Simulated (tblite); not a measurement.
# Geometry relaxation of C₄H₁₀PSSi (part 1 of 4)

C₄H₁₀PSSi, multiplicity 2, computed with GFN2-xTB geometry optimisation, gas phase (tblite 0.8.0).

It belongs to a series of runs on one base structure; here: H removed from P.

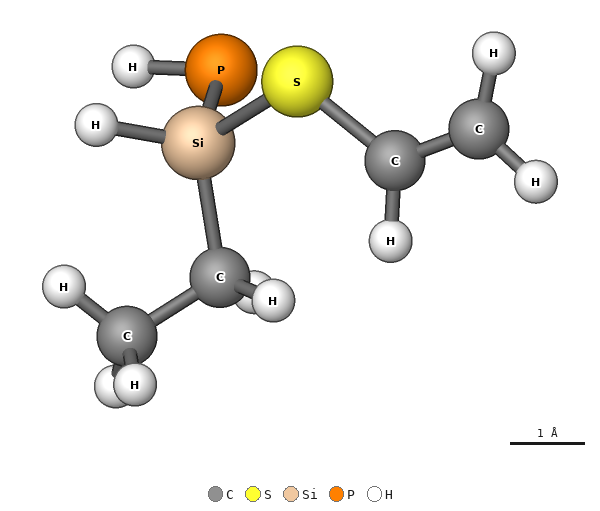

**Figure 1.** The input geometry (ball-and-stick view, seen at a tilt).

**Input file**
```
{"job": {"kind": "relax", "xc": "GFN2-xTB", "basis": "xTB"}, "charge": 0, "multiplicity": 2}
C      3.716200     0.446400    -0.268500
C      2.396300     0.555500    -0.082600
S      1.290900     1.150100    -1.325000
Si    -0.746200     0.567800    -1.010700
P     -1.250700    -0.939300    -2.460000
C     -1.023700    -0.177600     0.690500
C     -2.156700     0.503400     1.420500
H      4.218500     0.719800    -1.180200
H      4.337400     0.071400     0.539600
H      2.034500     0.239900     0.918200
H     -1.642400     1.705700    -1.230200
H     -2.617600    -0.872200    -2.793500
H     -1.194300    -1.286100     0.640500
H     -0.077400    -0.001200     1.260400
H     -1.737600     1.045100     2.307100
H     -2.873700    -0.252600     1.825900
H     -2.680600     1.185400     0.738200
```

The first line tells a small driver script what to run in tblite; the rest is the geometry in Å.

Run on 1 CPU thread, shared host.

Run as:
```bash
OMP_NUM_THREADS=1 python <driver script> task.json out
```

**The program's output**
```
step      E/eV     max force
  0    -573.21464    2.081
  1    -573.38650    1.378
  2    -573.48084    0.745
  3    -573.54043    0.709
  4    -573.59141    0.647
  5    -573.62138    0.424
  6    -573.64338    0.482
  7    -573.65719    0.434
  8    -573.67120    0.413
  9    -573.68622    0.487
 10    -573.69968    0.394
 11    -573.70861    0.215
 12    -573.71331    0.140
 13    -573.71710    0.206
 14    -573.72118    0.241
 15    -573.72413    0.178
 16    -573.72601    0.107
 17    -573.72742    0.106
 18    -573.72895    0.149
 19    -573.73070    0.151
 20    -573.73219    0.087
 21    -573.73326    0.081
 22    -573.73425    0.079
 23    -573.73538    0.109
 24    -573.73650    0.107
 25    -573.73750    0.077
 26    -573.73842    0.081
 27    -573.73951    0.096
 28    -573.74102    0.110
 29    -573.74284    0.126
 30    -573.74458    0.137
 31    -573.74619    0.119
 32    -573.74785    0.124
 33    -573.74937    0.108
 34    -573.75077    0.109
 35    -573.75257    0.122
 36    -573.75556    0.176
 37    -573.76062    0.256
 38    -573.76824    0.307
 39    -573.77729    0.252
 40    -573.78019    0.469
 41    -573.78448    0.547
 42    -573.79993    0.262
 43    -573.80861    0.214
 44    -573.82419    0.354
 45    -573.83201    0.339
 46    -573.84649    0.412
 47    -573.86065    0.358
 48    -573.87080    0.220
 49    -573.87726    0.503
 50    -573.88568    0.288
 51    -573.89301    0.207
 52    -573.89952    0.167
 53    -573.90311    0.143
 54    -573.90680    0.139
 55    -573.90978    0.167
 56    -573.91200    0.105
 57    -573.91357    0.150
 58    -573.91514    0.089
 59    -573.91689    0.098
 60    -573.92058    0.119
 61    -573.92310    0.131
 62    -573.92727    0.152
 63    -573.93063    0.135
 64    -573.93334    0.118
 65    -573.93484    0.126
 66    -573.93632    0.099
 67    -573.93794    0.085
 68    -573.94060    0.097
 69    -573.94215    0.098
 70    -573.94466    0.111
 71    -573.94723    0.119
 72    -573.95109    0.132
 73    -573.95544    0.141
 74    -573.95806    0.159
 75    -573.95927    0.294
 76    -573.96231    0.161
 77    -573.96466    0.089
 78    -573.96771    0.106
 79    -573.96982    0.109
 80    -573.97195    0.106
 81    -573.97487    0.118
 82    -573.97981    0.129
 83    -573.98694    0.211
 84    -573.99264    0.216
 85    -573.97744    0.697
 86    -573.99969    0.170
 87    -574.00250    0.125
 88    -574.00699    0.172
 89    -574.00838    0.070
 90    -574.00945    0.073
 91    -574.01064    0.063
 92    -574.01106    0.055
 93    -574.01169    0.057
 94    -574.01266    0.071
 95    -574.01363    0.071
 96    -574.01441    0.075
 97    -574.01501    0.091
 98    -574.01570    0.068
 99    -574.01649    0.072
100    -574.01725    0.051
101    -574.01769    0.037
102    -574.01793    0.027
103    -574.01809    0.021
104    -574.01823    0.029
105    -574.01836    0.034
106    -574.01849    0.032
107    -574.01860    0.025
108    -574.01871    0.021
109    -574.01883    0.027
110    -574.01901    0.034
111    -574.01930    0.051
112    -574.01976    0.066
113    -574.02032    0.057
114    -574.02083    0.050
115    -574.02119    0.041
116    -574.02146    0.035
117    -574.02179    0.043
118    -574.02218    0.059
119    -574.02263    0.057
120    -574.02303    0.063
121    -574.02348    0.054
122    -574.02391    0.059
123    -574.02460    0.072
124    -574.02527    0.069
125    -574.02621    0.059
126    -574.02684    0.122
127    -574.02826    0.080
128    -574.02983    0.098
129    -574.03173    0.157
130    -574.03214    0.231
131    -574.03469    0.129
132    -574.03511    0.166
133    -574.03673    0.045
134    -574.03761    0.079
135    -574.03838    0.076
136    -574.03871    0.140
137    -574.03956    0.057
138    -574.03985    0.072
139    -574.04027    0.045
140    -574.04051    0.039
141    -574.04069    0.038
142    -574.04094    0.042
143    -574.04125    0.037
144    -574.04152    0.036
145    -574.04174    0.032
146    -574.04194    0.023
147    -574.04209    0.026
148    -574.04222    0.020
149    -574.04232    0.022
150    -574.04243    0.029
151    -574.04259    0.032
152    -574.04276    0.026
153    -574.04295    0.028
154    -574.04314    0.029
155    -574.04331    0.039
156    -574.04346    0.031
157    -574.04359    0.031
158    -574.04371    0.026
159    -574.04385    0.030
160    -574.04403    0.035
161    -574.04429    0.029
162    -574.04451    0.031
163    -574.04467    0.025
164    -574.04477    0.021
165    -574.04483    0.020
166    -574.04489    0.019
167    -574.04493    0.014
168    -574.04496    0.012
169    -574.04498    0.012
170    -574.04500    0.009
```

**Trajectory as extended XYZ (Å, eV, eV/Å), 47 of the 171 frames kept, from step=0 to step=170**
```
17
Properties=species:S:1:pos:R:3:forces:R:3 step=0 energy=-573.21464
C     3.7162    0.4464   -0.2685   -0.5900   0.0400   0.1800
C     2.3963    0.5555   -0.0826    0.6910  -0.5740   0.7640
S     1.2909    1.1501   -1.3250    0.6420   0.3240  -0.1360
Si   -0.7462    0.5678   -1.0107   -0.6390   0.4990   0.0880
P    -1.2507   -0.9393   -2.4600   -0.0950  -1.5490  -1.3860
C    -1.0237   -0.1776    0.6905    0.9970  -0.7840   0.7670
C    -2.1567    0.5034    1.4205   -0.5020  -0.0750   1.1420
H     4.2185    0.7198   -1.1802   -0.1390  -0.0020  -0.0100
H     4.3374    0.0714    0.5396   -0.1510   0.1560  -0.2410
H     2.0345    0.2399    0.9182   -0.2660   0.3570  -0.9350
H    -1.6424    1.7057   -1.2302    0.3230   0.3390   0.1610
H    -2.6176   -0.8722   -2.7935    0.3410   0.4290   0.4210
H    -1.1943   -1.2861    0.6405    0.3040   0.9530  -0.0220
H    -0.0774   -0.0012    1.2604   -0.6750  -0.4870  -0.2290
H    -1.7376    1.0451    2.3071   -0.6420  -0.1740  -0.8470
H    -2.8737   -0.2526    1.8259    0.4320   0.7170  -0.3950
H    -2.6806    1.1854    0.7382   -0.0320  -0.1690   0.6780
17
Properties=species:S:1:pos:R:3:forces:R:3 step=4 energy=-573.59141
C     3.7143    0.4458   -0.2628   -0.0500  -0.0410   0.0160
C     2.4098    0.5310   -0.0754   -0.1880   0.0510  -0.1560
S     1.3356    1.1741   -1.3248   -0.2940   0.0480  -0.0570
Si   -0.7807    0.5519   -1.0306    0.2320  -0.3840  -0.4660
P    -1.2302   -1.0576   -2.5591    0.1470   0.1190   0.1280
C    -1.0045   -0.1776    0.7195    0.1270   0.0840  -0.2910
C    -2.1569    0.4901    1.4477   -0.0690   0.0870   0.0690
H     4.1962    0.7199   -1.1799   -0.0290   0.0460  -0.1350
H     4.3371    0.0813    0.5283    0.1930  -0.0440   0.1370
H     1.9833    0.2586    0.8749   -0.2660  -0.0140  -0.0340
H    -1.6138    1.7536   -1.2152    0.3020  -0.0190   0.0530
H    -2.5965   -0.8234   -2.7511    0.1580   0.1780   0.1640
H    -1.1694   -1.2466    0.6393   -0.0100  -0.1680  -0.0030
H    -0.0870   -0.0451    1.2801    0.1110  -0.0570   0.1780
H    -1.7824    1.0601    2.2803    0.0250   0.2010   0.3460
H    -2.8722   -0.2266    1.8150   -0.1620  -0.2640   0.1650
H    -2.6898    1.1721    0.8037   -0.2270   0.1790  -0.1130
17
Properties=species:S:1:pos:R:3:forces:R:3 step=7 energy=-573.65719
C     3.7090    0.4413   -0.2603   -0.1400  -0.0090  -0.0080
C     2.3968    0.5281   -0.0888   -0.0080   0.0020   0.0130
S     1.3231    1.1872   -1.3321   -0.0080   0.0240  -0.0970
Si   -0.7692    0.5117   -1.0765    0.0900   0.0700   0.2000
P    -1.2094   -1.0841   -2.5792    0.0140   0.0700   0.0420
C    -0.9951   -0.1689    0.7080   -0.0850  -0.0730   0.1460
C    -2.1621    0.4947    1.4580   -0.0450   0.0420   0.0290
H     4.1826    0.7228   -1.1877   -0.0770  -0.0250   0.0840
H     4.3510    0.0829    0.5326   -0.1160   0.0620  -0.1170
H     1.9389    0.2630    0.8550   -0.0790  -0.0060  -0.1530
H    -1.5679    1.7616   -1.2056    0.3430  -0.2650  -0.0180
H    -2.5705   -0.7887   -2.7197    0.1570   0.0780   0.0790
H    -1.1624   -1.2474    0.6384   -0.0470   0.0760   0.0000
H    -0.0812   -0.0637    1.3009   -0.1410   0.0650  -0.1400
H    -1.7966    1.0804    2.3024   -0.0520  -0.1370  -0.0550
H    -2.8811   -0.2404    1.8267    0.2130   0.0700  -0.0020
H    -2.7129    1.1810    0.8180   -0.0180  -0.0430  -0.0020
17
Properties=species:S:1:pos:R:3:forces:R:3 step=11 energy=-573.70861
C     3.6793    0.4374   -0.2635    0.0020   0.0460  -0.0490
C     2.3691    0.5313   -0.1089   -0.0680   0.0190  -0.0630
S     1.3177    1.2024   -1.3593    0.1600  -0.0180  -0.0540
Si   -0.7273    0.4746   -1.0653    0.1210  -0.0640   0.1080
P    -1.1777   -1.0902   -2.5828    0.0950   0.0020   0.0390
C    -1.0095   -0.1676    0.7166    0.0120  -0.0050  -0.0070
C    -2.1705    0.5042    1.4637    0.0350  -0.0770  -0.0460
H     4.1543    0.7225   -1.1838   -0.0100   0.0410  -0.0960
H     4.3361    0.0939    0.5175   -0.1340  -0.0470   0.0620
H     1.8776    0.2618    0.8109   -0.0430  -0.0410   0.0240
H    -1.4591    1.7248   -1.2049   -0.0780   0.1820  -0.0830
H    -2.5193   -0.7378   -2.6747   -0.0150   0.0370   0.0030
H    -1.1735   -1.2418    0.6407   -0.1170  -0.0610   0.0770
H    -0.0977   -0.0619    1.2974    0.0540   0.0560   0.0950
H    -1.8146    1.0751    2.3166    0.0700   0.0440  -0.0400
H    -2.8539   -0.2472    1.8420   -0.1090  -0.0640   0.0320
H    -2.7380    1.1800    0.8277    0.0240  -0.0500  -0.0020
17
Properties=species:S:1:pos:R:3:forces:R:3 step=15 energy=-573.72413
C     3.6687    0.4435   -0.2717   -0.0080  -0.0200   0.0190
C     2.3573    0.5329   -0.1196    0.0360  -0.0080  -0.0090
S     1.3373    1.2034   -1.3820   -0.0730  -0.0070  -0.0590
Si   -0.7009    0.4731   -1.0495   -0.0860   0.1400  -0.0690
P    -1.1570   -1.0866   -2.5732   -0.0220   0.0310   0.0370
C    -1.0078   -0.1754    0.7255    0.0240  -0.0140   0.0270
C    -2.1721    0.4949    1.4648   -0.0200   0.0110   0.0400
H     4.1434    0.7294   -1.1953   -0.0160   0.0090   0.0500
H     4.3042    0.0888    0.5215   -0.0190  -0.0220  -0.0060
H     1.8578    0.2547    0.7971    0.0240   0.0040  -0.0770
H    -1.4365    1.7342   -1.2195    0.0320  -0.0410  -0.0060
H    -2.5010   -0.7196   -2.6624    0.0950  -0.0030   0.0060
H    -1.1951   -1.2484    0.6572    0.0700   0.0120   0.0360
H    -0.0982   -0.0538    1.3124   -0.0420  -0.0870   0.0640
H    -1.8077    1.0772    2.3081   -0.0120   0.0020  -0.0250
H    -2.8601   -0.2551    1.8498    0.0150   0.0420   0.0030
H    -2.7395    1.1683    0.8269    0.0020  -0.0500  -0.0310
17
Properties=species:S:1:pos:R:3:forces:R:3 step=18 energy=-573.72895
C     3.6644    0.4432   -0.2730   -0.0080  -0.0130  -0.0010
C     2.3535    0.5334   -0.1286   -0.0480   0.0210  -0.0740
S     1.3368    1.2034   -1.3977   -0.0040  -0.0150   0.0020
Si   -0.6994    0.4822   -1.0515   -0.0020  -0.0750   0.1290
P    -1.1476   -1.0843   -2.5661    0.0600  -0.0030   0.0330
C    -1.0048   -0.1775    0.7304   -0.0320   0.0390  -0.0070
C    -2.1737    0.4922    1.4680    0.0330   0.0090  -0.0530
H     4.1375    0.7337   -1.1945    0.0440   0.0060   0.0320
H     4.2912    0.0835    0.5235    0.0220  -0.0210  -0.0030
H     1.8491    0.2523    0.7818   -0.0180  -0.0090  -0.0210
H    -1.4242    1.7384   -1.2257   -0.0610   0.0820  -0.0050
H    -2.4827   -0.7100   -2.6553   -0.0280   0.0080  -0.0220
H    -1.1936   -1.2501    0.6673    0.0600   0.0010  -0.0370
H    -0.1020   -0.0633    1.3287   -0.0090  -0.0410   0.0190
H    -1.8075    1.0811    2.3042   -0.0240   0.0220   0.0140
H    -2.8624   -0.2548    1.8550    0.0250   0.0110   0.0280
H    -2.7415    1.1580    0.8237   -0.0110  -0.0200  -0.0340
17
Properties=species:S:1:pos:R:3:forces:R:3 step=22 energy=-573.73425
C     3.6584    0.4408   -0.2752    0.0080   0.0080  -0.0170
C     2.3456    0.5349   -0.1474    0.0270  -0.0360   0.0290
S     1.3321    1.1999   -1.4164   -0.0040   0.0190   0.0040
Si   -0.7020    0.4912   -1.0321   -0.0010   0.0570  -0.0420
P    -1.1304   -1.0779   -2.5471   -0.0300  -0.0080   0.0120
C    -1.0026   -0.1785    0.7397    0.0340  -0.0260   0.0400
C    -2.1733    0.4919    1.4662   -0.0280   0.0000   0.0350
H     4.1444    0.7401   -1.1863    0.0530   0.0010   0.0000
H     4.2782    0.0723    0.5242   -0.0240  -0.0010  -0.0170
H     1.8394    0.2473    0.7600   -0.0470  -0.0100  -0.0230
H    -1.4264    1.7536   -1.2320    0.0070  -0.0520   0.0590
H    -2.4670   -0.7028   -2.6565    0.0290  -0.0150  -0.0250
H    -1.1813   -1.2525    0.6689   -0.0310  -0.0050  -0.0570
H    -0.1072   -0.0797    1.3507    0.0410   0.0380   0.0120
H    -1.8116    1.0903    2.2984   -0.0330   0.0500  -0.0280
H    -2.8585   -0.2514    1.8658    0.0140  -0.0190   0.0190
H    -2.7446    1.1420    0.8094   -0.0120  -0.0020   0.0000
17
Properties=species:S:1:pos:R:3:forces:R:3 step=26 energy=-573.73842
C     3.6557    0.4400   -0.2809    0.0060  -0.0100   0.0160
C     2.3416    0.5292   -0.1613   -0.0040   0.0210  -0.0370
S     1.3299    1.2030   -1.4283    0.0260   0.0300   0.0050
Si   -0.7008    0.5016   -1.0214    0.0320  -0.0360  -0.0020
P    -1.1197   -1.0780   -2.5291    0.0050  -0.0110   0.0210
C    -0.9953   -0.1799    0.7527   -0.0190   0.0560  -0.0550
C    -2.1761    0.4910    1.4690    0.0300  -0.0140  -0.0160
H     4.1633    0.7456   -1.1793   -0.0350   0.0020   0.0080
H     4.2642    0.0622    0.5216    0.0040  -0.0170   0.0260
H     1.8175    0.2391    0.7357    0.0470  -0.0330  -0.0220
H    -1.4283    1.7579   -1.2192   -0.0200   0.0030   0.0530
H    -2.4501   -0.6985   -2.6643   -0.0150  -0.0010  -0.0290
H    -1.1780   -1.2529    0.6547   -0.0120   0.0580   0.0410
H    -0.1021   -0.0842    1.3706   -0.0430   0.0000  -0.0220
H    -1.8255    1.1135    2.2882    0.0020   0.0180  -0.0170
H    -2.8514   -0.2544    1.8815    0.0130  -0.0010   0.0170
H    -2.7521    1.1263    0.7997   -0.0150  -0.0650   0.0150
17
Properties=species:S:1:pos:R:3:forces:R:3 step=30 energy=-573.74458
C     3.6539    0.4349   -0.2850    0.0020  -0.0070   0.0010
C     2.3379    0.5249   -0.1934    0.0080  -0.0060   0.0280
S     1.3349    1.2223   -1.4493   -0.0090   0.0380  -0.0220
Si   -0.6886    0.5166   -1.0099   -0.0050   0.0090  -0.0070
P    -1.1041   -1.0835   -2.4915    0.0100  -0.0520  -0.0340
C    -0.9877   -0.1660    0.7597   -0.0170  -0.0370   0.0470
C    -2.1755    0.4868    1.4726   -0.0680   0.0690  -0.0120
H     4.1827    0.7562   -1.1644   -0.0080   0.0170  -0.0080
H     4.2392    0.0383    0.5261    0.0100  -0.0160   0.0020
H     1.7998    0.2109    0.6852    0.0310  -0.0430   0.0360
H    -1.4377    1.7621   -1.1748   -0.0080   0.0560   0.0010
H    -2.4232   -0.6929   -2.6901   -0.0020   0.0210  -0.0070
H    -1.1791   -1.2335    0.6467    0.0050  -0.0540   0.0290
H    -0.1078   -0.0889    1.3959    0.0330   0.0290  -0.0220
H    -1.8467    1.1590    2.2609    0.0570  -0.0240  -0.0010
H    -2.8305   -0.2602    1.9156    0.0810  -0.0110   0.0390
H    -2.7745    1.0746    0.7858   -0.1180   0.0110  -0.0690
```

Cost: the GFN2-xTB geometry optimisation behind this (17 atoms in its input) took 1.7 s of wall time on one thread of Arm Neoverse V1, with a peak memory of 0.18 GiB. The machine was shared, so the time is rough.
